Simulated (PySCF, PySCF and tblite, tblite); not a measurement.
# C₅H₁₁N: a path driven as pyramidal inversion, and NMR exchange

How fast is pyramidal inversion in C₅H₁₁N (`CC(C)N1CC1`), and when do the exchanging lines merge?

Computed with tblite 0.8.0 (tight binding) and PySCF 2.14.0 (DFT, with response routines of our own); each step states its level. Atoms count from 0 throughout.

## Step 1: The starting structure

17 atoms, charge 0, multiplicity 1; geometry from: force field or distance geometry start.

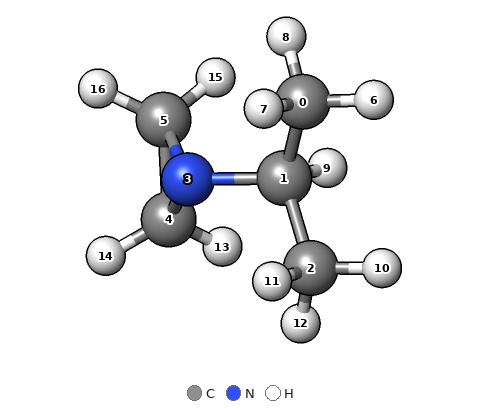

The starting geometry (carbon grey, nitrogen blue, hydrogen white), atoms numbered.

## Step 2: GFN2-xTB relaxation, start minimum

What the job is given:

```
{"job": {"xc": "GFN2-xTB", "basis": "xTB", "kind": "relax"}, "charge": 0, "multiplicity": 1}
C     -1.334000     1.154400     0.501200
C     -0.441200    -0.067100     0.388800
C     -1.263900    -1.309200     0.056300
N      0.554300     0.158000    -0.674700
C      1.787800    -0.613800    -0.483900
C      1.742100     0.867900    -0.224000
H     -2.106100     1.011400     1.269100
H     -1.851100     1.364300    -0.439900
H     -0.764700     2.047400     0.774700
H      0.027100    -0.238400     1.383400
H     -2.039500    -1.481800     0.817400
H     -1.789100    -1.192100    -0.907200
H     -0.654700    -2.203200     0.007600
H      1.873800    -1.291000     0.346300
H      2.260900    -0.941200    -1.402200
H      1.796300     1.211300     0.817200
H      2.195100     1.535300    -0.948400
```

Command:

```sh
> OMP_NUM_THREADS=1 python ens_run.py task.json out
```

One launch serves the whole session.

The program printed:

```text
step      E/eV     max force
  0    -522.71880    1.514
  1    -522.77594    0.635
  2    -522.78888    0.265
  3    -522.79395    0.126
  4    -522.79591    0.124
  5    -522.79901    0.141
  6    -522.80205    0.166
  7    -522.80466    0.122
  8    -522.80639    0.118
  9    -522.80788    0.104
 10    -522.80937    0.145
 11    -522.81081    0.121
 12    -522.81201    0.079
 13    -522.81298    0.071
 14    -522.81371    0.050
 15    -522.81422    0.044
 16    -522.81457    0.037
 17    -522.81485    0.036
 18    -522.81505    0.036
 19    -522.81518    0.029
 20    -522.81527    0.023
 21    -522.81536    0.025
 22    -522.81545    0.025
 23    -522.81551    0.016
 24    -522.81554    0.009
 25    -522.81555    0.008
 26    -522.81556    0.008
 27    -522.81557    0.008
 28    -522.81557    0.006
 29    -522.81558    0.005
 30    -522.81558    0.006
 31    -522.81559    0.006
 32    -522.81560    0.006
 33    -522.81560    0.007
 34    -522.81561    0.008
 35    -522.81562    0.009
 36    -522.81564    0.013
 37    -522.81566    0.015
 38    -522.81569    0.011
 39    -522.81571    0.010
 40    -522.81572    0.005
 41    -522.81572    0.004
 42    -522.81572    0.003
 43    -522.81572    0.004
 44    -522.81573    0.004
 45    -522.81573    0.003
 46    -522.81573    0.003
 47    -522.81573    0.004
 48    -522.81573    0.004
 49    -522.81573    0.002
```

Gain 0.097 eV; displacement 0.06 Å root mean square.

## Step 3: Relaxed scan, inversion

What the job is given:

```
{"job": {"xc": "GFN2-xTB", "basis": "xTB", "coordinate": [["t", [5, 1, 4, 3], 0.3333333333333333], ["t", [1, 4, 5, 3], 0.3333333333333333], ["t", [4, 5, 1, 3], 0.3333333333333333]], "kind": "drive"}, "charge": 0, "multiplicity": 1}
C     -1.345361     1.164453     0.502971
C     -0.460253    -0.076825     0.431131
C     -1.274507    -1.310207     0.050299
N      0.551290     0.137026    -0.583761
C      1.783742    -0.597543    -0.490176
C      1.743365     0.856406    -0.225116
H     -2.126582     1.029354     1.246659
H     -1.803164     1.342278    -0.466349
H     -0.753423     2.037070     0.769717
H      0.001992    -0.245255     1.424337
H     -2.054827    -1.490166     0.785294
H     -1.730959    -1.158761    -0.924107
H     -0.632759    -2.186773    -0.002501
H      1.934542    -1.262075     0.355911
H      2.181246    -0.963385    -1.426543
H      1.866701     1.187019     0.802367
H      2.111958     1.549415    -0.968457
```

The program printed:

```text
point  coordinate     E/eV
  0    -39.900     -522.66794
  1    -26.800     -522.38870
  2    -13.400     -522.21097
  3     -0.200     -522.14412
  4     13.000     -522.17176
  5     26.400     -522.31431
  6     39.000     -522.53657
  7     47.600     -522.60321
```

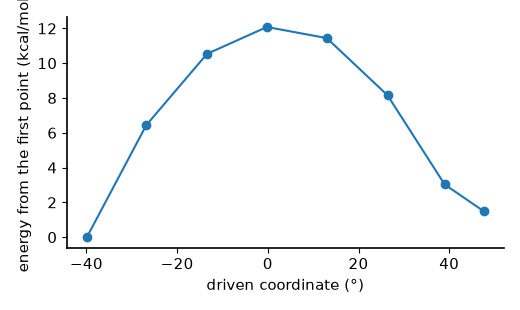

Energy along the scan.

## Step 4: Nudged elastic band, leg 1

The job, as its differences from that of step 3:

```diff
@@ -1,2 +1,2 @@
-{"job": {"xc": "GFN2-xTB", "basis": "xTB", "coordinate": [["t", [5, 1, 4, 3], 0.3333333333333333], ["t", [1, 4, 5, 3], 0.3333333333333333], ["t", [4, 5, 1, 3], 0.3333333333333333]], "kind": "drive"}, "charge": 0, "multiplicity": 1}
+{"job": {"xc": "GFN2-xTB", "basis": "xTB", "kind": "neb"}, "charge": 0, "multiplicity": 1}
 C     -1.345361     1.164453     0.502971
```

The program printed:

```text
image   E - E0 / eV
  0       0.0000
  1       0.2049
  2       0.6755
  3       0.2241
  4       0.1651
  5       0.1009
  6       0.0913
```

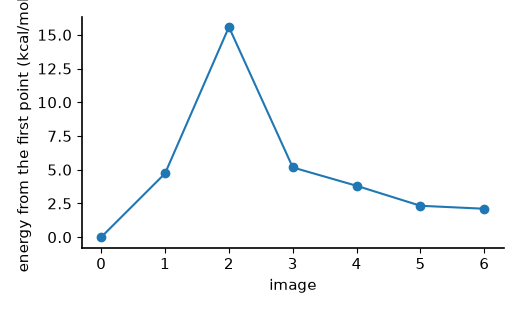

Energy along the band.

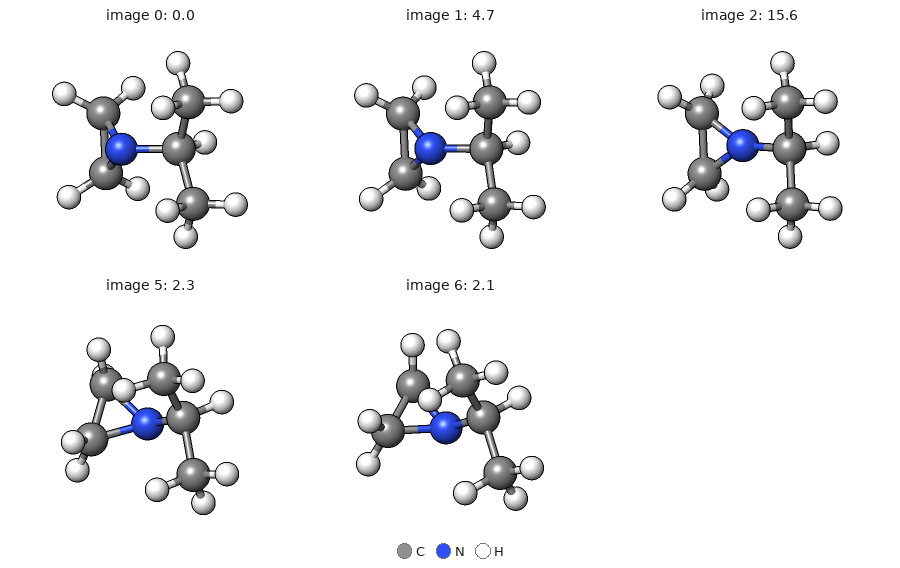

Images along the band, with energies in kcal/mol.

## Step 5: Saddle search, leg 1

What the job is given:

```
{"job": {"xc": "GFN2-xTB", "basis": "xTB", "kind": "saddle"}, "charge": 0, "multiplicity": 1}
C     -1.346834     1.172713     0.403638
C     -0.559870    -0.125379     0.596768
C     -1.277961    -1.311298    -0.051283
N      0.741897     0.012126     0.048047
C      1.831943    -0.605779    -0.574975
C      1.788809     0.869799    -0.307808
H     -2.297082     1.110901     0.927910
H     -1.538705     1.355073    -0.651330
H     -0.782175     2.011780     0.803008
H     -0.499574    -0.324121     1.689189
H     -2.222662    -1.492825     0.454962
H     -1.474716    -1.116856    -1.103189
H     -0.663420    -2.204968     0.026679
H      2.493669    -1.234606     0.021894
H      1.729568    -0.946019    -1.606235
H      2.420097     1.285999     0.478224
H      1.657017     1.543459    -1.155499
```

The program printed:

```text
step      E/eV     max force
  0    -522.14022   0.0656
  1    -522.14430   0.0865
  2    -522.14475   0.0177
  3    -522.14482   0.0081
  4    -522.14484   0.0181
  5    -522.14485   0.0275
  6    -522.14517   0.0290
  7    -522.14538   0.0805
  8    -522.14551   0.0075
  9    -522.14593   0.0240
 10    -522.14569   0.0042
 11    -522.14597   0.0052
 12    -522.14627   0.0097
 13    -522.14661   0.0097
 14    -522.14698   0.0097
 15    -522.14738   0.0097
 16    -522.14782   0.0064
 17    -522.14845   0.0154
 18    -522.14913   0.0177
 19    -522.14987   0.0180
 20    -522.15091   0.0302
 21    -522.15213   0.0180
 22    -522.15357   0.0574
 23    -522.15284   0.0075
 24    -522.15379   0.0198
 25    -522.15478   0.0226
 26    -522.15585   0.0122
 27    -522.15724   0.0370
 28    -522.15646   0.0064
 29    -522.15729   0.0136
 30    -522.15815   0.0149
 31    -522.15904   0.0088
 32    -522.16025   0.0228
 33    -522.16152   0.0262
 34    -522.16283   0.0262
 35    -522.16459   0.0418
 36    -522.16662   0.0255
 37    -522.16872   0.0765
 38    -522.16772   0.0096
 39    -522.16914   0.0260
 40    -522.17060   0.0289
 41    -522.17212   0.0162
 42    -522.17393   0.0476
 43    -522.17295   0.0079
 44    -522.17404   0.0166
 45    -522.17512   0.0190
 46    -522.17620   0.0114
 47    -522.17752   0.0300
 48    -522.17678   0.0062
 49    -522.17754   0.0113
 50    -522.17828   0.0123
 51    -522.17899   0.0081
 52    -522.17987   0.0188
 53    -522.18068   0.0218
 54    -522.18140   0.0213
 55    -522.18215   0.0348
 56    -522.18282   0.0204
 57    -522.18306   0.0315
 58    -522.18322   0.0083
 59    -522.18327   0.0071
 60    -522.18328   0.0022
lowest wavenumbers (cm-1): -319.5 42.3 183.9 186.1 244.2 317.3
```

Point group Cs; 1 imaginary mode, 320i cm⁻¹, carried by N3, C4. It was not shown to link both ends.

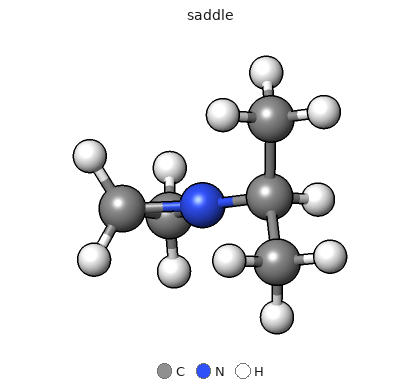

The saddle point.

## Step 6: Saddle search, leg 1

What the job is given:

```
{"job": {"xc": "GFN2-xTB", "basis": "xTB", "kind": "saddle"}, "charge": 0, "multiplicity": 1}
C     -1.346484     1.167883     0.402546
C     -0.559382    -0.127152     0.603411
C     -1.277993    -1.306718    -0.051765
N      0.731668     0.013882     0.032961
C      1.827946    -0.606250    -0.575201
C      1.786156     0.869462    -0.301986
H     -2.300718     1.115083     0.919419
H     -1.529250     1.332764    -0.656377
H     -0.784635     2.012738     0.791828
H     -0.488441    -0.325524     1.695258
H     -2.229988    -1.489483     0.439475
H     -1.459499    -1.094741    -1.102541
H     -0.667531    -2.203132     0.019210
H      2.485283    -1.230134     0.033490
H      1.733160    -0.955728    -1.604399
H      2.416000     1.270170     0.494710
H      1.663707     1.556880    -1.140040
```

The program printed:

```text
step      E/eV     max force
  0    -522.14412   0.1777
  1    -522.14416   0.0915
  2    -522.14470   0.0321
  3    -522.14482   0.0162
  4    -522.14481   0.0359
  5    -522.14491   0.0291
  6    -522.14530   0.0440
  7    -522.14561   0.0900
  8    -522.14581   0.0075
  9    -522.14629   0.0244
 10    -522.14601   0.0044
 11    -522.14633   0.0055
 12    -522.14667   0.0102
 13    -522.14704   0.0102
 14    -522.14745   0.0102
 15    -522.14788   0.0102
 16    -522.14835   0.0062
 17    -522.14902   0.0158
 18    -522.14974   0.0186
 19    -522.15051   0.0179
 20    -522.15159   0.0295
 21    -522.15285   0.0187
 22    -522.15433   0.0576
 23    -522.15357   0.0075
 24    -522.15454   0.0194
 25    -522.15556   0.0224
 26    -522.15665   0.0122
 27    -522.15807   0.0359
 28    -522.15727   0.0062
 29    -522.15812   0.0136
 30    -522.15899   0.0144
 31    -522.15989   0.0094
 32    -522.16113   0.0234
 33    -522.16241   0.0264
 34    -522.16374   0.0260
 35    -522.16552   0.0422
 36    -522.16757   0.0255
 37    -522.16967   0.0762
 38    -522.16867   0.0099
 39    -522.17010   0.0260
 40    -522.17155   0.0283
 41    -522.17306   0.0157
 42    -522.17483   0.0472
 43    -522.17387   0.0078
 44    -522.17494   0.0166
 45    -522.17600   0.0192
 46    -522.17704   0.0112
 47    -522.17830   0.0304
 48    -522.17759   0.0057
 49    -522.17832   0.0112
 50    -522.17902   0.0128
 51    -522.17968   0.0079
 52    -522.18050   0.0187
 53    -522.18124   0.0219
 54    -522.18187   0.0207
 55    -522.18250   0.0350
 56    -522.18303   0.0200
 57    -522.18318   0.0173
 58    -522.18326   0.0073
 59    -522.18328   0.0033
lowest wavenumbers (cm-1): -319.4 43.1 184.3 186.2 244.4 317.3
```

Point group Cs; 1 imaginary mode, 319i cm⁻¹, carried by N3, C5. It was not shown to link both ends.

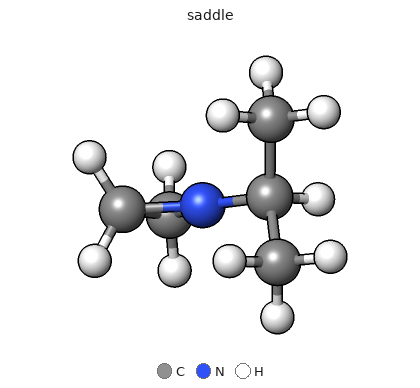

The saddle point.

## Step 7: Shieldings, start: PBE0/pcSseg-1 in chloroform

What the job is given:

```
{"job": {"kind": "nmr", "xc": "PBE0", "basis": "pcSseg-1", "solvent": "chloroform", "pop": false}, "charge": 0, "multiplicity": 1}
C     -1.345361     1.164453     0.502971
C     -0.460253    -0.076825     0.431131
C     -1.274507    -1.310207     0.050299
N      0.551290     0.137026    -0.583761
C      1.783742    -0.597543    -0.490176
C      1.743365     0.856406    -0.225116
H     -2.126582     1.029354     1.246659
H     -1.803164     1.342278    -0.466349
H     -0.753423     2.037070     0.769717
H      0.001992    -0.245255     1.424337
H     -2.054827    -1.490166     0.785294
H     -1.730959    -1.158761    -0.924107
H     -0.632759    -2.186773    -0.002501
H      1.934542    -1.262075     0.355911
H      2.181246    -0.963385    -1.426543
H      1.866701     1.187019     0.802367
H      2.111958     1.549415    -0.968457
```

The program printed:

```text
coarse grid: 13312 points
cycle   1  E = -251.4541881289  dE =  6.776e-01  |g| = 3.788e-01  |ddm| = 3.457e+00
cycle   2  E = -251.4543949520  dE = -2.068e-04  |g| = 3.894e-01  |ddm| = 6.798e-01
cycle   3  E = -251.4927896201  dE = -3.839e-02  |g| = 4.673e-02  |ddm| = 3.537e-01
cycle   4  E = -251.4930785251  dE = -2.889e-04  |g| = 2.705e-02  |ddm| = 4.851e-02
cycle   5  E = -251.4932273017  dE = -1.488e-04  |g| = 3.830e-03  |ddm| = 2.222e-02
cycle   6  E = -251.4932302189  dE = -2.917e-06  |g| = 7.515e-04  |ddm| = 3.549e-03
final grid: 126128 points
cycle   7  E = -251.5293526999  dE = -4.571e-05  |g| = 8.746e-03  |ddm| = 2.901e-02
cycle   8  E = -251.5293479241  dE =  4.776e-06  |g| = 9.843e-03  |ddm| = 1.633e-02
cycle   9  E = -251.5293726193  dE = -2.470e-05  |g| = 9.524e-04  |ddm| = 8.882e-03
cycle  10  E = -251.5293727984  dE = -1.790e-07  |g| = 2.372e-04  |ddm| = 8.249e-04
cycle  11  E = -251.5293728094  dE = -1.104e-08  |g| = 3.698e-05  |ddm| = 1.833e-04
cycle  12  E = -251.5293728096  dE = -2.269e-10  |g| = 1.868e-05  |ddm| = 4.423e-05
converged SCF energy = -251.5293728096

GIAO shielding tensors (ppm)
atom      isotropic    diamagn.    paramagn.     s11        s22        s33       span
  0 C      162.628     247.836     -85.208    147.684    152.179    188.020     40.337
  1 C      124.413     245.661    -121.248     94.644    117.925    160.669     66.025
  2 C      162.613     247.872     -85.260    147.655    152.160    188.024     40.369
  3 N      221.649     321.838    -100.189    131.949    236.012    296.986    165.038
  4 C      160.969     254.057     -93.088    110.613    171.855    200.440     89.828
  5 C      160.959     254.134     -93.175    110.636    171.860    200.380     89.745
  6 H       30.707      30.160       0.548     26.182     28.239     37.701     11.520
  7 H       30.583      30.836      -0.253     27.564     28.380     35.804      8.240
  8 H       30.354      31.088      -0.733     25.258     29.507     36.298     11.040
  9 H       30.511      33.544      -3.032     27.911     29.005     34.618      6.707
 10 H       30.709      30.194       0.515     26.183     28.241     37.704     11.521
 11 H       30.583      30.868      -0.285     27.566     28.380     35.802      8.236
 12 H       30.355      31.136      -0.781     25.258     29.513     36.295     11.037
 13 H       30.556      31.893      -1.338     25.766     28.389     37.512     11.746
 14 H       30.123      30.814      -0.691     23.853     26.006     40.510     16.656
 15 H       30.552      31.893      -1.341     25.760     28.386     37.511     11.751
 16 H       30.122      30.807      -0.685     23.853     26.005     40.509     16.656
```

Run time: 13 s. Hardware: 1 thread of Intel Xeon 6975P-C, shared host; peak memory 0.84 GiB.

Key values: HOMO -6.73 eV, LUMO 1.77 eV; dipole 1.47 D.

[end of part 1 of 2]
